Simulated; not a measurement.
**C3H9BO: molecular dynamics (part 1 of 3)**

C3H9BO, computed with RHF/def2-SVP.

It belongs to a series of runs on one base structure; here: dynamics from the highest image of the converged band.

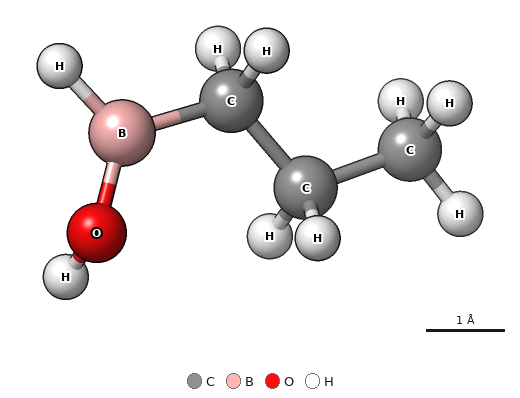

*The input geometry (ball-and-stick view, seen at a tilt).*

Bond lengths as drawn: B–C 1.58 Å, B–H 1.21 Å, B–O 1.37 Å, C–C 1.53 Å, C–H 1.09 to 1.10 Å and H–O 0.94 Å.

**The input**
```yaml
crystal:
  periodic: [false, false, false]
  atoms:
    - { symbol: C, position_ang: [-1.510188, 1.069882, 0.852044] }
    - { symbol: C, position_ang: [-0.398349, 0.621231, -0.091642] }
    - { symbol: C, position_ang: [0.30321, -0.66484, 0.348055] }
    - { symbol: B, position_ang: [1.49278, -1.191319, -0.553593] }
    - { symbol: O, position_ang: [1.994028, -0.476525, -1.603874] }
    - { symbol: H, position_ang: [-2.288361, 0.30729, 0.939172] }
    - { symbol: H, position_ang: [-1.984252, 1.989, 0.500778] }
    - { symbol: H, position_ang: [-1.122455, 1.25966, 1.856094] }
    - { symbol: H, position_ang: [0.340552, 1.420704, -0.188709] }
    - { symbol: H, position_ang: [-0.816204, 0.484425, -1.09453] }
    - { symbol: H, position_ang: [0.716843, -0.547614, 1.360471] }
    - { symbol: H, position_ang: [-0.419062, -1.485912, 0.455155] }
    - { symbol: H, position_ang: [2.01758, -2.245424, -0.270567] }
    - { symbol: H, position_ang: [1.660877, -0.569659, -2.480056] }
basis:
  gaussian: { orbitals: def2-SVP }
hamiltonian:
  xc: hf
md:
  timestep: 0.5
  n_steps: 200
  ensemble: nve
  temperature: 100.0
  initial_velocities: maxwell_boltzmann
  seed: 5568
```

Machine: 2 threads of Arm Neoverse V2, 24 GiB of memory available, shared host.

Command:
```bash
dft run input.yaml --threads 2 --pin off --max-ram 3072MiB --backend cpu --events-out ev --progress --plain --runs-dir out
```

**Output**
```
Engine: dft, aarch64-unknown-linux-gnu
Functional definition: HF
  exchange = exact_x
  correlation = 0
1299 factors; integrals over basis functions are off by at most 2.8e-4 eV
mean field evaluation 1: about -5935.3248 eV, gradient 4.0e1 eV
mean field evaluation 2: about -5935.4692 eV, gradient 4.0e1 eV
mean field evaluation 4: about -5939.2969 eV, gradient 4.1e0 eV
mean field evaluation 8: about -5939.3524 eV, gradient 2.1e-4 eV
mean field -5939.35236466 eV, -218.2671735637 hartree, gradient 1.8e-5 eV, S^2 0.000000; 0 other end points of the search recorded, 0 dependent functions left out
the calculation of the forces begins
reference -5939.35236466 eV, -218.2671735637 hartree; 20, 20 occupied and 95, 95 virtual orbitals, 1299 factors
md step     0: t =     0.00 fs  T =   100.0 K  F+E_penalty+E_count = -5939.35236466 eV  E_kin = 0.155112 eV  conserved = -5939.19725266 eV  (34 SCF iters)
these checks for a lower state are left out or cut short: starts, cluster_reference, orbital_swaps, neighbouring_geometries, increment
1299 factors; integrals over basis functions are off by at most 2.7e-4 eV
mean field evaluation 16: about -5939.3477 eV, gradient 4.8e-3 eV
mean field -5939.34767669 eV, -218.2670012841 hartree, gradient 4.8e-5 eV, S^2 0.000000; 0 other end points of the search recorded, 0 dependent functions left out
the calculation of the forces begins
reference -5939.34767669 eV, -218.2670012841 hartree; 20, 20 occupied and 95, 95 virtual orbitals, 1299 factors
md step     1: t =     0.50 fs  T =    97.0 K  F+E_penalty+E_count = -5939.34767669 eV  E_kin = 0.150488 eV  conserved = -5939.19718915 eV  (33 SCF iters)
[... from here on the SCF iterations and repeated set-up lines of each step are left out, up to the last step ...]
md step     2: t =     1.00 fs  T =    88.8 K  F+E_penalty+E_count = -5939.33470960 eV  E_kin = 0.137726 eV  conserved = -5939.19698390 eV  (34 SCF iters)
md step     3: t =     1.50 fs  T =    77.4 K  F+E_penalty+E_count = -5939.31672792 eV  E_kin = 0.120030 eV  conserved = -5939.19669838 eV  (34 SCF iters)
md step     4: t =     2.00 fs  T =    65.6 K  F+E_penalty+E_count = -5939.29822274 eV  E_kin = 0.101796 eV  conserved = -5939.19642630 eV  (34 SCF iters)
md step     5: t =     2.50 fs  T =    56.2 K  F+E_penalty+E_count = -5939.28345218 eV  E_kin = 0.087193 eV  conserved = -5939.19625877 eV  (34 SCF iters)
md step     6: t =     3.00 fs  T =    50.8 K  F+E_penalty+E_count = -5939.27503733 eV  E_kin = 0.078791 eV  conserved = -5939.19624624 eV  (35 SCF iters)
md step     7: t =     3.50 fs  T =    49.5 K  F+E_penalty+E_count = -5939.27318967 eV  E_kin = 0.076813 eV  conserved = -5939.19637706 eV  (34 SCF iters)
md step     8: t =     4.00 fs  T =    51.1 K  F+E_penalty+E_count = -5939.27588877 eV  E_kin = 0.079303 eV  conserved = -5939.19658564 eV  (34 SCF iters)
md step     9: t =     4.50 fs  T =    53.6 K  F+E_penalty+E_count = -5939.27988704 eV  E_kin = 0.083102 eV  conserved = -5939.19678500 eV  (34 SCF iters)
md step    10: t =     5.00 fs  T =    54.9 K  F+E_penalty+E_count = -5939.28204958 eV  E_kin = 0.085145 eV  conserved = -5939.19690448 eV  (34 SCF iters)
md step    11: t =     5.50 fs  T =    53.9 K  F+E_penalty+E_count = -5939.28045487 eV  E_kin = 0.083541 eV  conserved = -5939.19691360 eV  (34 SCF iters)
md step    12: t =     6.00 fs  T =    50.3 K  F+E_penalty+E_count = -5939.27488953 eV  E_kin = 0.078066 eV  conserved = -5939.19682347 eV  (34 SCF iters)
md step    13: t =     6.50 fs  T =    45.1 K  F+E_penalty+E_count = -5939.26669882 eV  E_kin = 0.070026 eV  conserved = -5939.19667303 eV  (34 SCF iters)
md step    14: t =     7.00 fs  T =    39.8 K  F+E_penalty+E_count = -5939.25819238 eV  E_kin = 0.061681 eV  conserved = -5939.19651163 eV  (34 SCF iters)
md step    15: t =     7.50 fs  T =    35.8 K  F+E_penalty+E_count = -5939.25187386 eV  E_kin = 0.055489 eV  conserved = -5939.19638500 eV  (34 SCF iters)
md step    16: t =     8.00 fs  T =    34.4 K  F+E_penalty+E_count = -5939.24971584 eV  E_kin = 0.053389 eV  conserved = -5939.19632663 eV  (34 SCF iters)
md step    17: t =     8.50 fs  T =    36.3 K  F+E_penalty+E_count = -5939.25262891 eV  E_kin = 0.056278 eV  conserved = -5939.19635110 eV  (36 SCF iters)
md step    18: t =     9.00 fs  T =    41.1 K  F+E_penalty+E_count = -5939.26022771 eV  E_kin = 0.063777 eV  conserved = -5939.19645114 eV  (35 SCF iters)
md step    19: t =     9.50 fs  T =    47.9 K  F+E_penalty+E_count = -5939.27094476 eV  E_kin = 0.074346 eV  conserved = -5939.19659863 eV  (35 SCF iters)
md step    20: t =    10.00 fs  T =    55.3 K  F+E_penalty+E_count = -5939.28247152 eV  E_kin = 0.085720 eV  conserved = -5939.19675197 eV  (35 SCF iters)
md step    21: t =    10.50 fs  T =    61.6 K  F+E_penalty+E_count = -5939.29241172 eV  E_kin = 0.095543 eV  conserved = -5939.19686827 eV  (33 SCF iters)
md step    22: t =    11.00 fs  T =    65.8 K  F+E_penalty+E_count = -5939.29895480 eV  E_kin = 0.102038 eV  conserved = -5939.19691706 eV  (34 SCF iters)
md step    23: t =    11.50 fs  T =    67.3 K  F+E_penalty+E_count = -5939.30135192 eV  E_kin = 0.104460 eV  conserved = -5939.19689155 eV  (33 SCF iters)
md step    24: t =    12.00 fs  T =    66.5 K  F+E_penalty+E_count = -5939.30002336 eV  E_kin = 0.103212 eV  conserved = -5939.19681104 eV  (34 SCF iters)
md step    25: t =    12.50 fs  T =    64.2 K  F+E_penalty+E_count = -5939.29625889 eV  E_kin = 0.099546 eV  conserved = -5939.19671244 eV  (34 SCF iters)
md step    26: t =    13.00 fs  T =    61.3 K  F+E_penalty+E_count = -5939.29164587 eV  E_kin = 0.095013 eV  conserved = -5939.19663252 eV  (34 SCF iters)
md step    27: t =    13.50 fs  T =    58.6 K  F+E_penalty+E_count = -5939.28749593 eV  E_kin = 0.090905 eV  conserved = -5939.19659052 eV  (34 SCF iters)
md step    28: t =    14.00 fs  T =    56.7 K  F+E_penalty+E_count = -5939.28453448 eV  E_kin = 0.087952 eV  conserved = -5939.19658205 eV  (34 SCF iters)
md step    29: t =    14.50 fs  T =    55.7 K  F+E_penalty+E_count = -5939.28295179 eV  E_kin = 0.086364 eV  conserved = -5939.19658735 eV  (34 SCF iters)
md step    30: t =    15.00 fs  T =    55.5 K  F+E_penalty+E_count = -5939.28269813 eV  E_kin = 0.086111 eV  conserved = -5939.19658674 eV  (34 SCF iters)
md step    31: t =    15.50 fs  T =    56.2 K  F+E_penalty+E_count = -5939.28379410 eV  E_kin = 0.087223 eV  conserved = -5939.19657136 eV  (34 SCF iters)
md step    32: t =    16.00 fs  T =    58.0 K  F+E_penalty+E_count = -5939.28648656 eV  E_kin = 0.089943 eV  conserved = -5939.19654361 eV  (34 SCF iters)
md step    33: t =    16.50 fs  T =    61.1 K  F+E_penalty+E_count = -5939.29122573 eV  E_kin = 0.094714 eV  conserved = -5939.19651174 eV  (34 SCF iters)
md step    34: t =    17.00 fs  T =    65.8 K  F+E_penalty+E_count = -5939.29853585 eV  E_kin = 0.102051 eV  conserved = -5939.19648521 eV  (34 SCF iters)
md step    35: t =    17.50 fs  T =    72.4 K  F+E_penalty+E_count = -5939.30885000 eV  E_kin = 0.112376 eV  conserved = -5939.19647366 eV  (33 SCF iters)
md step    36: t =    18.00 fs  T =    81.1 K  F+E_penalty+E_count = -5939.32233909 eV  E_kin = 0.125853 eV  conserved = -5939.19648636 eV  (35 SCF iters)
md step    37: t =    18.50 fs  T =    91.7 K  F+E_penalty+E_count = -5939.33875957 eV  E_kin = 0.142231 eV  conserved = -5939.19652843 eV  (35 SCF iters)
md step    38: t =    19.00 fs  T =   103.7 K  F+E_penalty+E_count = -5939.35738170 eV  E_kin = 0.160786 eV  conserved = -5939.19659545 eV  (34 SCF iters)
md step    39: t =    19.50 fs  T =   116.3 K  F+E_penalty+E_count = -5939.37707726 eV  E_kin = 0.180406 eV  conserved = -5939.19667091 eV  (35 SCF iters)
md step    40: t =    20.00 fs  T =   128.9 K  F+E_penalty+E_count = -5939.39659714 eV  E_kin = 0.199867 eV  conserved = -5939.19673015 eV  (36 SCF iters)
md step    41: t =    20.50 fs  T =   140.7 K  F+E_penalty+E_count = -5939.41497218 eV  E_kin = 0.218222 eV  conserved = -5939.19675011 eV  (35 SCF iters)
md step    42: t =    21.00 fs  T =   151.6 K  F+E_penalty+E_count = -5939.43188627 eV  E_kin = 0.235167 eV  conserved = -5939.19671959 eV  (35 SCF iters)
md step    43: t =    21.50 fs  T =   162.0 K  F+E_penalty+E_count = -5939.44785788 eV  E_kin = 0.251211 eV  conserved = -5939.19664647 eV  (34 SCF iters)
md step    44: t =    22.00 fs  T =   172.5 K  F+E_penalty+E_count = -5939.46412176 eV  E_kin = 0.267564 eV  conserved = -5939.19655788 eV  (35 SCF iters)
md step    45: t =    22.50 fs  T =   184.2 K  F+E_penalty+E_count = -5939.48220699 eV  E_kin = 0.285713 eV  conserved = -5939.19649362 eV  (34 SCF iters)
md step    46: t =    23.00 fs  T =   197.8 K  F+E_penalty+E_count = -5939.50332041 eV  E_kin = 0.306828 eV  conserved = -5939.19649204 eV  (34 SCF iters)
md step    47: t =    23.50 fs  T =   213.5 K  F+E_penalty+E_count = -5939.52774886 eV  E_kin = 0.331175 eV  conserved = -5939.19657401 eV  (35 SCF iters)
md step    48: t =    24.00 fs  T =   230.7 K  F+E_penalty+E_count = -5939.55453006 eV  E_kin = 0.357799 eV  conserved = -5939.19673099 eV  (34 SCF iters)
md step    49: t =    24.50 fs  T =   248.0 K  F+E_penalty+E_count = -5939.58157214 eV  E_kin = 0.384648 eV  conserved = -5939.19692445 eV  (33 SCF iters)
md step    50: t =    25.00 fs  T =   263.8 K  F+E_penalty+E_count = -5939.60622679 eV  E_kin = 0.409128 eV  conserved = -5939.19709906 eV  (33 SCF iters)
md step    51: t =    25.50 fs  T =   276.5 K  F+E_penalty+E_count = -5939.62612438 eV  E_kin = 0.428923 eV  conserved = -5939.19720180 eV  (33 SCF iters)
md step    52: t =    26.00 fs  T =   285.5 K  F+E_penalty+E_count = -5939.63997494 eV  E_kin = 0.442774 eV  conserved = -5939.19720071 eV  (33 SCF iters)
md step    53: t =    26.50 fs  T =   290.7 K  F+E_penalty+E_count = -5939.64804722 eV  E_kin = 0.450951 eV  conserved = -5939.19709651 eV  (33 SCF iters)
md step    54: t =    27.00 fs  T =   293.5 K  F+E_penalty+E_count = -5939.65214429 eV  E_kin = 0.455220 eV  conserved = -5939.19692475 eV  (33 SCF iters)
md step    55: t =    27.50 fs  T =   295.5 K  F+E_penalty+E_count = -5939.65504752 eV  E_kin = 0.458301 eV  conserved = -5939.19674620 eV  (33 SCF iters)
md step    56: t =    28.00 fs  T =   298.5 K  F+E_penalty+E_count = -5939.65957949 eV  E_kin = 0.462952 eV  conserved = -5939.19662760 eV  (33 SCF iters)
md step    57: t =    28.50 fs  T =   303.6 K  F+E_penalty+E_count = -5939.66758923 eV  E_kin = 0.470972 eV  conserved = -5939.19661731 eV  (32 SCF iters)
md step    58: t =    29.00 fs  T =   311.1 K  F+E_penalty+E_count = -5939.67922833 eV  E_kin = 0.482502 eV  conserved = -5939.19672646 eV  (33 SCF iters)
md step    59: t =    29.50 fs  T =   319.7 K  F+E_penalty+E_count = -5939.69280122 eV  E_kin = 0.495877 eV  conserved = -5939.19692417 eV  (32 SCF iters)
md step    60: t =    30.00 fs  T =   327.6 K  F+E_penalty+E_count = -5939.70526155 eV  E_kin = 0.508113 eV  conserved = -5939.19714821 eV  (32 SCF iters)
md step    61: t =    30.50 fs  T =   332.6 K  F+E_penalty+E_count = -5939.71318768 eV  E_kin = 0.515861 eV  conserved = -5939.19732641 eV  (33 SCF iters)
md step    62: t =    31.00 fs  T =   333.0 K  F+E_penalty+E_count = -5939.71390700 eV  E_kin = 0.516507 eV  conserved = -5939.19740007 eV  (34 SCF iters)
md step    63: t =    31.50 fs  T =   328.2 K  F+E_penalty+E_count = -5939.70640374 eV  E_kin = 0.509061 eV  conserved = -5939.19734247 eV  (32 SCF iters)
md step    64: t =    32.00 fs  T =   318.8 K  F+E_penalty+E_count = -5939.69172184 eV  E_kin = 0.494554 eV  conserved = -5939.19716736 eV  (33 SCF iters)
md step    65: t =    32.50 fs  T =   306.7 K  F+E_penalty+E_count = -5939.67272847 eV  E_kin = 0.475803 eV  conserved = -5939.19692583 eV  (32 SCF iters)
md step    66: t =    33.00 fs  T =   294.4 K  F+E_penalty+E_count = -5939.65329648 eV  E_kin = 0.456607 eV  conserved = -5939.19668997 eV  (32 SCF iters)
md step    67: t =    33.50 fs  T =   284.1 K  F+E_penalty+E_count = -5939.63716328 eV  E_kin = 0.440635 eV  conserved = -5939.19652840 eV  (33 SCF iters)
md step    68: t =    34.00 fs  T =   277.5 K  F+E_penalty+E_count = -5939.62685228 eV  E_kin = 0.430371 eV  conserved = -5939.19648151 eV  (33 SCF iters)
md step    69: t =    34.50 fs  T =   275.0 K  F+E_penalty+E_count = -5939.62303278 eV  E_kin = 0.426483 eV  conserved = -5939.19654969 eV  (33 SCF iters)
md step    70: t =    35.00 fs  T =   275.8 K  F+E_penalty+E_count = -5939.62450969 eV  E_kin = 0.427812 eV  conserved = -5939.19669759 eV  (33 SCF iters)
md step    71: t =    35.50 fs  T =   278.4 K  F+E_penalty+E_count = -5939.62877607 eV  E_kin = 0.431904 eV  conserved = -5939.19687199 eV  (33 SCF iters)
md step    72: t =    36.00 fs  T =   281.0 K  F+E_penalty+E_count = -5939.63285907 eV  E_kin = 0.435837 eV  conserved = -5939.19702241 eV  (33 SCF iters)
md step    73: t =    36.50 fs  T =   281.8 K  F+E_penalty+E_count = -5939.63414383 eV  E_kin = 0.437030 eV  conserved = -5939.19711386 eV  (33 SCF iters)
md step    74: t =    37.00 fs  T =   279.7 K  F+E_penalty+E_count = -5939.63095850 eV  E_kin = 0.433827 eV  conserved = -5939.19713173 eV  (33 SCF iters)
md step    75: t =    37.50 fs  T =   274.5 K  F+E_penalty+E_count = -5939.62284031 eV  E_kin = 0.425762 eV  conserved = -5939.19707843 eV  (32 SCF iters)
md step    76: t =    38.00 fs  T =   266.6 K  F+E_penalty+E_count = -5939.61051330 eV  E_kin = 0.413544 eV  conserved = -5939.19696940 eV  (32 SCF iters)
md step    77: t =    38.50 fs  T =   257.1 K  F+E_penalty+E_count = -5939.59563927 eV  E_kin = 0.398809 eV  conserved = -5939.19683011 eV  (33 SCF iters)
md step    78: t =    39.00 fs  T =   247.4 K  F+E_penalty+E_count = -5939.58039248 eV  E_kin = 0.383698 eV  conserved = -5939.19669421 eV  (33 SCF iters)
md step    79: t =    39.50 fs  T =   238.7 K  F+E_penalty+E_count = -5939.56690173 eV  E_kin = 0.370303 eV  conserved = -5939.19659903 eV  (33 SCF iters)
md step    80: t =    40.00 fs  T =   232.1 K  F+E_penalty+E_count = -5939.55664572 eV  E_kin = 0.360070 eV  conserved = -5939.19657531 eV  (33 SCF iters)
md step    81: t =    40.50 fs  T =   227.8 K  F+E_penalty+E_count = -5939.54996623 eV  E_kin = 0.353333 eV  conserved = -5939.19663372 eV  (33 SCF iters)
md step    82: t =    41.00 fs  T =   225.1 K  F+E_penalty+E_count = -5939.54590321 eV  E_kin = 0.349147 eV  conserved = -5939.19675577 eV  (33 SCF iters)
md step    83: t =    41.50 fs  T =   222.8 K  F+E_penalty+E_count = -5939.54248125 eV  E_kin = 0.345584 eV  conserved = -5939.19689740 eV  (35 SCF iters)
md step    84: t =    42.00 fs  T =   219.4 K  F+E_penalty+E_count = -5939.53738576 eV  E_kin = 0.340379 eV  conserved = -5939.19700652 eV  (35 SCF iters)
md step    85: t =    42.50 fs  T =   213.9 K  F+E_penalty+E_count = -5939.52876288 eV  E_kin = 0.331717 eV  conserved = -5939.19704593 eV  (34 SCF iters)
md step    86: t =    43.00 fs  T =   205.5 K  F+E_penalty+E_count = -5939.51579833 eV  E_kin = 0.318790 eV  conserved = -5939.19700882 eV  (35 SCF iters)
md step    87: t =    43.50 fs  T =   194.6 K  F+E_penalty+E_count = -5939.49884205 eV  E_kin = 0.301924 eV  conserved = -5939.19691828 eV  (35 SCF iters)
md step    88: t =    44.00 fs  T =   182.0 K  F+E_penalty+E_count = -5939.47908157 eV  E_kin = 0.282269 eV  conserved = -5939.19681220 eV  (35 SCF iters)
md step    89: t =    44.50 fs  T =   168.4 K  F+E_penalty+E_count = -5939.45798251 eV  E_kin = 0.261258 eV  conserved = -5939.19672455 eV  (34 SCF iters)
```

Time and hardware: the run behind this (14 atoms in its input) took 3.8 min (wall time) on 2 threads of Arm Neoverse V2. The machine was shared, and the program was a development build.
